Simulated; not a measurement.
GeSi16: molecular dynamics (part 1 of 4)

The run: molecular dynamics of GeSi16 (defect cell, 17 atoms in the cell). Method and program: DFT PBE-D3(BJ), scalar-relativistic, plane waves, PAW, PAW set soft_1, no spin polarisation.

It belongs to a series of runs on one base structure; here: dynamics from the start.

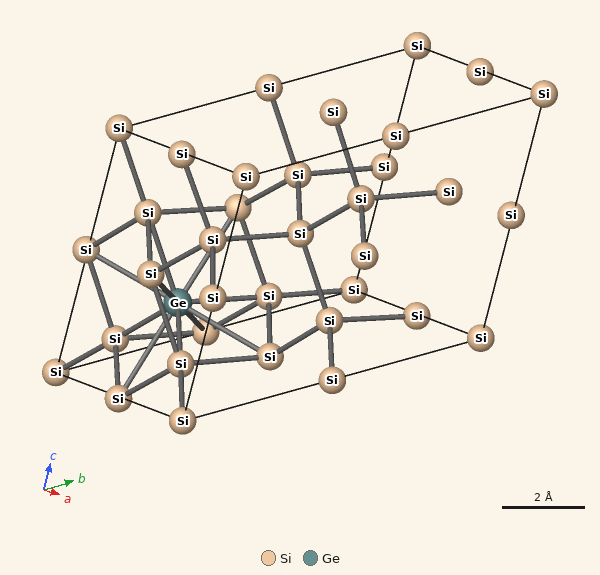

*The structure as given in the input (ball-and-stick view of the cell of the calculation, seen slightly off an axis). An atom can appear more than once, as a periodic image.*

Near neighbours in the periodic cell (some may lie outside the picture): Si has 4 Si at 2.28 to 2.34 Å; Si has 1 Ge at 2.42 to 2.78 Å and 4 Si at 2.28 to 2.41 Å; Ge has 10 Si at 2.42 to 2.78 Å.

**The input**
```yaml
accuracy: low
crystal:
  lattice:
    - [0.0, 5.43, 5.43]
    - [5.43, 0.0, 5.43]
    - [5.43, 5.43, 0.0]
  atoms:
    - { symbol: Si, position: [-9.344e-05, -0.00121377, 0.00171043] }
    - { symbol: Si, position: [0.12135798, 0.12142161, 0.12111445] }
    - { symbol: Si, position: [-0.00460558, -0.0044833, 0.50461751] }
    - { symbol: Si, position: [0.12053446, 0.12070498, 0.63817201] }
    - { symbol: Si, position: [-0.00411678, 0.50415602, -0.0042879] }
    - { symbol: Si, position: [0.12161952, 0.63530593, 0.1214415] }
    - { symbol: Si, position: [-0.0044922, 0.50435595, 0.50459571] }
    - { symbol: Si, position: [0.12664422, 0.62437689, 0.62457523] }
    - { symbol: Si, position: [0.50436222, -0.0042004, -0.00449386] }
    - { symbol: Si, position: [0.63641067, 0.12132906, 0.12098139] }
    - { symbol: Si, position: [0.50451051, -0.00452349, 0.50462609] }
    - { symbol: Si, position: [0.62429994, 0.12699209, 0.62441745] }
    - { symbol: Si, position: [0.50430761, 0.50418478, -0.00434815] }
    - { symbol: Si, position: [0.62466467, 0.62458356, 0.12611368] }
    - { symbol: Si, position: [0.50001625, 0.50031353, 0.49957325] }
    - { symbol: Si, position: [0.62438398, 0.62434783, 0.62452897] }
    - { symbol: Ge, position: [0.24980655, 0.24804141, 0.25284222] }
basis:
  ecutwfc: 420.0
kpoints:
  mp_grid: { grid: [2, 2, 2] }
hamiltonian:
  xc: pbe
  dispersion: d3bj
  pseudopotentials: { kind: paw, paw: { folder: soft_1 } }
scf:
  occupations: { method: fermi_dirac, width: 0.05 }
  lower_state_search: "off"
md:
  timestep: 2
  n_steps: 170
  ensemble: nvt_langevin
  temperature: 600.0
  initial_velocities: maxwell_boltzmann
  seed: 180344
  friction: 0.01
```

Hardware: 1 thread of Arm Neoverse V2, 24 GiB of memory available, shared host.

Run as:
```bash
dft run input.yaml --threads 1 --pin off --max-ram 3072MiB --backend cpu --events-out ev --progress --plain --runs-dir out
```

**Output**
```
Warning: md: disabling space-group detection — thermal motion breaks the input geometry's symmetry, so no spatial operation reduces the k-mesh or symmetrises the density; time reversal is kept, so that k and −k are solved as one point where they differ and the mesh holds both, and exact exchange and, on two spinor components, a DFT+U term hold to it where the run has them: on two components no moment then forms, and a state that bears one, which a typed moment (crystal.atoms[].spin; refused beside efield: under a hybrid functional) reaches, can lie lower, under hf by electronvolts; crystal.symmetry.detect: false (a key that needs symmetry detection or time reversal refuses this as the deck is read) with time_reversal: false beside it drops time reversal too
Engine: dft, aarch64-unknown-linux-gnu
Pseudopotentials: kind: paw
Pseudopotential: Si, paw, valence charge 4, recommended cutoff 420 eV (normal), [file]
Pseudopotential: Ge, paw, valence charge 14, recommended cutoff 420 eV (normal), [file]
Functional definition: PBE
  parameter kappa = 0.804
  parameter beta = 0.06672455060314922
  exchange = pbe_x(kappa = kappa, mu = beta*pi^2/3)
  correlation = pbe_c(beta = beta)
Crystal: 17 atoms, lattice volume = 320.206 Å³
Basis set: ecut = 420 eV, 6231 PW (Γ), exchange–correlation on 108×108×108 points (8 copies of the dense FFT grid, shifted against one another)
Bands: 56, of which v1, the nominal top of the filled ones, is band 39 counted from 1 (38 counted from 0)
Symmetry: 1 space group operations
k-points: 8
Non-local potential: Si, projectors of the file, l = 0: 2, l = 1: 2, l = 2: 1
Non-local potential: Ge, projectors of the file, l = 0: 2, l = 1: 2, l = 2: 3, l = 3: 1
PAW form: soft (Blöchl's): semilocal exchange-correlation on the pseudo side does not see the compensation charge
PAW one-centre angular grid: Si, 110 points (default); XC on 64 Gauss nodes
PAW one-centre angular grid: Ge, 590 points (default); XC on 64 Gauss nodes
Initial density: superposition of atomic densities (chi_scale 0.1, normalization cell, long waves kept (reshape's long-wave potential 0.02 eV rms))
Initial wavefunctions: pseudopotential atomic-orbital guess
Functional: x = pbe(κ = 0.804, μ = 0.2195149727645171), c = pbe(β = 0.06672455060314922)
SCF iter   1: F=—  HF=-14470.635018 eV  |F-HF|=—  |Δ(HF+E_count)|=         —  Δρ=4.58e-2  dr2=6.31e0  ethr=3.10e-3  ⟨swp⟩=8.9  Hψ=2451  notcnv=0  defer=11
preconditioner: auto → Resta (q_TF=auto, 2.156 Å⁻¹)  ε∞=5.4  [insulator: Δε(μ)=0.271 eV  Ē_g=8.164 eV  σ=0.050 eV  W_gap=0.74  n_scr=58 (ndim 8)  ℏωp=17.1 eV  f_vac=0.000  D(μ)=4.28/eV (n_scr^D=14)  ε∞_Penn≈5.4]
SCF iter   2: F=—  HF=-14469.537607 eV  |F-HF|=—  |Δ(HF+E_count)|=    1.10e0  Δρ=2.65e-2  dr2=2.17e0  ethr=3.10e-3  ⟨swp⟩=2.9  Hψ=625  notcnv=0  defer=33
SCF iter   3: F=—  HF=-14469.035284 eV  |F-HF|=—  |Δ(HF+E_count)|=   5.02e-1  Δρ=2.78e-3  dr2=4.35e-2  ethr=2.78e-3  ⟨swp⟩=3.4  Hψ=826  notcnv=0  defer=34
SCF iter   4: F=—  HF=-14469.027641 eV  |F-HF|=—  |Δ(HF+E_count)|=   7.64e-3  Δρ=1.67e-3  dr2=9.95e-3  ethr=5.58e-5  ⟨swp⟩=3.0  Hψ=885  notcnv=0  defer=34
SCF iter   5: F=—  HF=-14469.034025 eV  |F-HF|=—  |Δ(HF+E_count)|=   6.38e-3  Δρ=5.42e-4  dr2=1.29e-3  ethr=1.28e-5  ⟨swp⟩=2.1  Hψ=755  notcnv=0  defer=32
SCF iter   6: F=—  HF=-14469.035206 eV  |F-HF|=—  |Δ(HF+E_count)|=   1.18e-3  Δρ=9.93e-5  dr2=4.15e-5  ethr=1.66e-6  ⟨swp⟩=2.0  Hψ=731  notcnv=0  defer=32
SCF iter   7: F=—  HF=-14469.035248 eV  |F-HF|=—  |Δ(HF+E_count)|=   4.19e-5  Δρ=2.51e-5  dr2=1.82e-6  ethr=5.32e-8  ⟨swp⟩=2.0  Hψ=731  notcnv=0  defer=32
SCF iter   8: F=—  HF=-14469.035220 eV  |F-HF|=—  |Δ(HF+E_count)|=   2.81e-5  Δρ=4.21e-6  dr2=9.47e-8  ethr=2.33e-9  ⟨swp⟩=2.0  Hψ=726  notcnv=0  defer=32
SCF iter   9: F=-14469.035220 eV  HF=-14469.035220 eV  |F-HF|=1.78e-9  |Δ(HF+E_count)|=   9.45e-8  Δρ=1.39e-6  dr2=1.04e-8  ethr=2.18e-11  ⟨swp⟩=5.0  Hψ=1524  notcnv=0
SCF 1 converged in 9 iterations: F = -14469.035220 eV  dr2 = 1.04e-8
  greatest PAW one-centre occupation: 0.998 electrons in one spin orbital (limit 2), on the Ge atom at site 16 (counted from 0), in its partial waves of l = 2
md step     0: t =     0.00 fs  T =   564.7 K  F+E_penalty+E_count = -14469.03521964 eV  E_kin = 1.240896 eV  (9 SCF iters)
Initial density: handed on by an earlier stage of this run
Initial wavefunctions: those handed on with the density
iter 1 solved again at ethr=5.75e-6 eV; its pass at ethr=3.10e-3 eV (dr2=4.48e-3 eV) is discarded
SCF iter   1: F=—  HF=-14469.016494 eV  |F-HF|=—  |Δ(HF+E_count)|=         —  Δρ=1.16e-3  dr2=5.83e-3  ethr=5.75e-6  ⟨swp⟩=5.5  Hψ=2344  notcnv=0  defer=4
preconditioner: auto → Resta (q_TF=auto, 2.156 Å⁻¹)  ε∞=5.5  [insulator: Δε(μ)=0.255 eV  Ē_g=8.032 eV  σ=0.050 eV  W_gap=0.71  n_scr=58 (ndim 8)  ℏωp=17.1 eV  f_vac=0.000  D(μ)=4.30/eV (n_scr^D=14)  ε∞_Penn≈5.5]
SCF iter   2: F=—  HF=-14469.015353 eV  |F-HF|=—  |Δ(HF+E_count)|=   1.14e-3  Δρ=6.05e-4  dr2=1.11e-3  ethr=5.75e-6  ⟨swp⟩=2.2  Hψ=636  notcnv=0  defer=2
SCF iter   3: F=—  HF=-14469.015152 eV  |F-HF|=—  |Δ(HF+E_count)|=   2.02e-4  Δρ=1.03e-4  dr2=2.41e-5  ethr=1.42e-6  ⟨swp⟩=2.9  Hψ=697  notcnv=0  defer=2
SCF iter   4: F=—  HF=-14469.015117 eV  |F-HF|=—  |Δ(HF+E_count)|=   3.48e-5  Δρ=1.86e-5  dr2=1.31e-6  ethr=3.09e-8  ⟨swp⟩=2.6  Hψ=710  notcnv=0  defer=2
SCF iter   5: F=—  HF=-14469.015082 eV  |F-HF|=—  |Δ(HF+E_count)|=   3.47e-5  Δρ=7.69e-6  dr2=2.79e-7  ethr=1.68e-9  ⟨swp⟩=2.0  Hψ=754  notcnv=0  defer=2
SCF iter   6: F=—  HF=-14469.015082 eV  |F-HF|=—  |Δ(HF+E_count)|=   1.88e-7  Δρ=2.54e-6  dr2=2.54e-8  ethr=3.58e-10  ⟨swp⟩=2.0  Hψ=746  notcnv=0  defer=2
SCF iter   7: F=-14469.015082 eV  HF=-14469.015082 eV  |F-HF|=6.04e-10  |Δ(HF+E_count)|=   2.24e-8  Δρ=5.98e-7  dr2=1.94e-9  ethr=2.18e-11  ⟨swp⟩=4.2  Hψ=1373  notcnv=0
SCF 2 converged in 7 iterations: F = -14469.015082 eV  dr2 = 1.94e-9
md step     1: t =     2.00 fs  T =   527.1 K  F+E_penalty+E_count = -14469.01508186 eV  E_kin = 1.158332 eV  (7 SCF iters)
[... from here on the SCF iterations and repeated set-up lines of each step are left out, up to the last step ...]
SCF 3 converged in 7 iterations: F = -14468.956016 eV  dr2 = 2.45e-9
md step     2: t =     4.00 fs  T =   525.9 K  F+E_penalty+E_count = -14468.95601583 eV  E_kin = 1.155602 eV  (7 SCF iters)
md step     3: t =     6.00 fs  T =   509.8 K  F+E_penalty+E_count = -14468.86391422 eV  E_kin = 1.120203 eV  (7 SCF iters)
md step     4: t =     8.00 fs  T =   448.4 K  F+E_penalty+E_count = -14468.74986176 eV  E_kin = 0.985241 eV  (7 SCF iters)
md step     5: t =    10.00 fs  T =   372.9 K  F+E_penalty+E_count = -14468.63105929 eV  E_kin = 0.819405 eV  (5 SCF iters)
md step     6: t =    12.00 fs  T =   345.9 K  F+E_penalty+E_count = -14468.51768664 eV  E_kin = 0.760068 eV  (5 SCF iters)
md step     7: t =    14.00 fs  T =   289.5 K  F+E_penalty+E_count = -14468.41412194 eV  E_kin = 0.636088 eV  (5 SCF iters)
md step     8: t =    16.00 fs  T =   273.6 K  F+E_penalty+E_count = -14468.33142519 eV  E_kin = 0.601251 eV  (5 SCF iters)
md step     9: t =    18.00 fs  T =   263.0 K  F+E_penalty+E_count = -14468.27939581 eV  E_kin = 0.577989 eV  (5 SCF iters)
md step    10: t =    20.00 fs  T =   308.9 K  F+E_penalty+E_count = -14468.26188354 eV  E_kin = 0.678749 eV  (7 SCF iters)
md step    11: t =    22.00 fs  T =   347.6 K  F+E_penalty+E_count = -14468.27177170 eV  E_kin = 0.763930 eV  (6 SCF iters)
md step    12: t =    24.00 fs  T =   369.8 K  F+E_penalty+E_count = -14468.29308988 eV  E_kin = 0.812623 eV  (5 SCF iters)
md step    13: t =    26.00 fs  T =   399.0 K  F+E_penalty+E_count = -14468.31784273 eV  E_kin = 0.876760 eV  (6 SCF iters)
md step    14: t =    28.00 fs  T =   457.4 K  F+E_penalty+E_count = -14468.34823674 eV  E_kin = 1.005161 eV  (5 SCF iters)
md step    15: t =    30.00 fs  T =   500.7 K  F+E_penalty+E_count = -14468.37447769 eV  E_kin = 1.100307 eV  (6 SCF iters)
md step    16: t =    32.00 fs  T =   552.7 K  F+E_penalty+E_count = -14468.37911057 eV  E_kin = 1.214604 eV  (6 SCF iters)
md step    17: t =    34.00 fs  T =   538.5 K  F+E_penalty+E_count = -14468.35662494 eV  E_kin = 1.183349 eV  (6 SCF iters)
md step    18: t =    36.00 fs  T =   466.8 K  F+E_penalty+E_count = -14468.31255731 eV  E_kin = 1.025864 eV  (6 SCF iters)
md step    19: t =    38.00 fs  T =   406.0 K  F+E_penalty+E_count = -14468.26362194 eV  E_kin = 0.892124 eV  (6 SCF iters)
md step    20: t =    40.00 fs  T =   368.4 K  F+E_penalty+E_count = -14468.22152359 eV  E_kin = 0.809610 eV  (7 SCF iters)
md step    21: t =    42.00 fs  T =   325.6 K  F+E_penalty+E_count = -14468.18199428 eV  E_kin = 0.715536 eV  (5 SCF iters)
md step    22: t =    44.00 fs  T =   330.2 K  F+E_penalty+E_count = -14468.15334434 eV  E_kin = 0.725652 eV  (6 SCF iters)
md step    23: t =    46.00 fs  T =   326.7 K  F+E_penalty+E_count = -14468.14205154 eV  E_kin = 0.717963 eV  (6 SCF iters)
md step    24: t =    48.00 fs  T =   330.3 K  F+E_penalty+E_count = -14468.14314195 eV  E_kin = 0.725797 eV  (6 SCF iters)
md step    25: t =    50.00 fs  T =   366.8 K  F+E_penalty+E_count = -14468.15479165 eV  E_kin = 0.805950 eV  (6 SCF iters)
md step    26: t =    52.00 fs  T =   368.3 K  F+E_penalty+E_count = -14468.17143264 eV  E_kin = 0.809288 eV  (6 SCF iters)
md step    27: t =    54.00 fs  T =   388.8 K  F+E_penalty+E_count = -14468.18739107 eV  E_kin = 0.854374 eV  (6 SCF iters)
md step    28: t =    56.00 fs  T =   391.6 K  F+E_penalty+E_count = -14468.20178405 eV  E_kin = 0.860408 eV  (6 SCF iters)
md step    29: t =    58.00 fs  T =   377.4 K  F+E_penalty+E_count = -14468.20420657 eV  E_kin = 0.829236 eV  (6 SCF iters)
md step    30: t =    60.00 fs  T =   389.4 K  F+E_penalty+E_count = -14468.18768808 eV  E_kin = 0.855784 eV  (7 SCF iters)
md step    31: t =    62.00 fs  T =   420.8 K  F+E_penalty+E_count = -14468.16641007 eV  E_kin = 0.924735 eV  (6 SCF iters)
md step    32: t =    64.00 fs  T =   434.3 K  F+E_penalty+E_count = -14468.14914775 eV  E_kin = 0.954345 eV  (6 SCF iters)
md step    33: t =    66.00 fs  T =   477.4 K  F+E_penalty+E_count = -14468.11839616 eV  E_kin = 1.049066 eV  (6 SCF iters)
md step    34: t =    68.00 fs  T =   474.7 K  F+E_penalty+E_count = -14468.06987583 eV  E_kin = 1.043123 eV  (6 SCF iters)
md step    35: t =    70.00 fs  T =   464.2 K  F+E_penalty+E_count = -14468.00856559 eV  E_kin = 1.019956 eV  (5 SCF iters)
md step    36: t =    72.00 fs  T =   426.3 K  F+E_penalty+E_count = -14467.92922822 eV  E_kin = 0.936791 eV  (6 SCF iters)
md step    37: t =    74.00 fs  T =   391.4 K  F+E_penalty+E_count = -14467.85006800 eV  E_kin = 0.860001 eV  (5 SCF iters)
md step    38: t =    76.00 fs  T =   387.7 K  F+E_penalty+E_count = -14467.77150683 eV  E_kin = 0.851901 eV  (5 SCF iters)
md step    39: t =    78.00 fs  T =   340.5 K  F+E_penalty+E_count = -14467.69988431 eV  E_kin = 0.748326 eV  (6 SCF iters)
md step    40: t =    80.00 fs  T =   330.2 K  F+E_penalty+E_count = -14467.66694414 eV  E_kin = 0.725676 eV  (7 SCF iters)
md step    41: t =    82.00 fs  T =   301.2 K  F+E_penalty+E_count = -14467.66903892 eV  E_kin = 0.661902 eV  (6 SCF iters)
md step    42: t =    84.00 fs  T =   320.9 K  F+E_penalty+E_count = -14467.68699915 eV  E_kin = 0.705121 eV  (6 SCF iters)
md step    43: t =    86.00 fs  T =   327.3 K  F+E_penalty+E_count = -14467.72005636 eV  E_kin = 0.719195 eV  (6 SCF iters)
md step    44: t =    88.00 fs  T =   359.7 K  F+E_penalty+E_count = -14467.77594817 eV  E_kin = 0.790338 eV  (6 SCF iters)
md step    45: t =    90.00 fs  T =   412.3 K  F+E_penalty+E_count = -14467.84402430 eV  E_kin = 0.906007 eV  (5 SCF iters)
md step    46: t =    92.00 fs  T =   412.9 K  F+E_penalty+E_count = -14467.91182421 eV  E_kin = 0.907382 eV  (6 SCF iters)
md step    47: t =    94.00 fs  T =   462.3 K  F+E_penalty+E_count = -14467.98098733 eV  E_kin = 1.015955 eV  (6 SCF iters)
md step    48: t =    96.00 fs  T =   500.6 K  F+E_penalty+E_count = -14468.03678174 eV  E_kin = 1.099960 eV  (6 SCF iters)
md step    49: t =    98.00 fs  T =   565.2 K  F+E_penalty+E_count = -14468.06551004 eV  E_kin = 1.242043 eV  (6 SCF iters)
md step    50: t =   100.00 fs  T =   511.3 K  F+E_penalty+E_count = -14468.07533269 eV  E_kin = 1.123539 eV  (7 SCF iters)
md step    51: t =   102.00 fs  T =   516.0 K  F+E_penalty+E_count = -14468.07976534 eV  E_kin = 1.133906 eV  (5 SCF iters)
md step    52: t =   104.00 fs  T =   525.4 K  F+E_penalty+E_count = -14468.07387302 eV  E_kin = 1.154455 eV  (5 SCF iters)
md step    53: t =   106.00 fs  T =   549.9 K  F+E_penalty+E_count = -14468.06482190 eV  E_kin = 1.208275 eV  (6 SCF iters)
md step    54: t =   108.00 fs  T =   578.3 K  F+E_penalty+E_count = -14468.06597039 eV  E_kin = 1.270662 eV  (6 SCF iters)
md step    55: t =   110.00 fs  T =   578.2 K  F+E_penalty+E_count = -14468.06292518 eV  E_kin = 1.270481 eV  (6 SCF iters)
md step    56: t =   112.00 fs  T =   547.5 K  F+E_penalty+E_count = -14468.04678221 eV  E_kin = 1.203030 eV  (6 SCF iters)
md step    57: t =   114.00 fs  T =   524.2 K  F+E_penalty+E_count = -14468.02378868 eV  E_kin = 1.151780 eV  (6 SCF iters)
md step    58: t =   116.00 fs  T =   517.6 K  F+E_penalty+E_count = -14467.99672755 eV  E_kin = 1.137359 eV  (6 SCF iters)
md step    59: t =   118.00 fs  T =   489.7 K  F+E_penalty+E_count = -14467.96127057 eV  E_kin = 1.076031 eV  (6 SCF iters)
md step    60: t =   120.00 fs  T =   493.7 K  F+E_penalty+E_count = -14467.92140297 eV  E_kin = 1.084859 eV  (8 SCF iters)
md step    61: t =   122.00 fs  T =   428.1 K  F+E_penalty+E_count = -14467.88213706 eV  E_kin = 0.940791 eV  (5 SCF iters)
md step    62: t =   124.00 fs  T =   392.8 K  F+E_penalty+E_count = -14467.84798106 eV  E_kin = 0.863145 eV  (5 SCF iters)
md step    63: t =   126.00 fs  T =   395.4 K  F+E_penalty+E_count = -14467.82744207 eV  E_kin = 0.868879 eV  (5 SCF iters)
md step    64: t =   128.00 fs  T =   391.0 K  F+E_penalty+E_count = -14467.82221326 eV  E_kin = 0.859100 eV  (6 SCF iters)
md step    65: t =   130.00 fs  T =   414.1 K  F+E_penalty+E_count = -14467.81940026 eV  E_kin = 0.909859 eV  (6 SCF iters)
md step    66: t =   132.00 fs  T =   432.4 K  F+E_penalty+E_count = -14467.81226987 eV  E_kin = 0.950266 eV  (6 SCF iters)
md step    67: t =   134.00 fs  T =   455.2 K  F+E_penalty+E_count = -14467.80464777 eV  E_kin = 1.000196 eV  (6 SCF iters)
md step    68: t =   136.00 fs  T =   444.7 K  F+E_penalty+E_count = -14467.79238388 eV  E_kin = 0.977099 eV  (6 SCF iters)
md step    69: t =   138.00 fs  T =   490.7 K  F+E_penalty+E_count = -14467.78139684 eV  E_kin = 1.078216 eV  (5 SCF iters)
```

Run time: the PBE-D3(BJ) dynamics run behind this (17 atoms in its input) took 14 min of wall time on one thread of Arm Neoverse V2. The machine was shared, so the time is rough. The program was a development build.
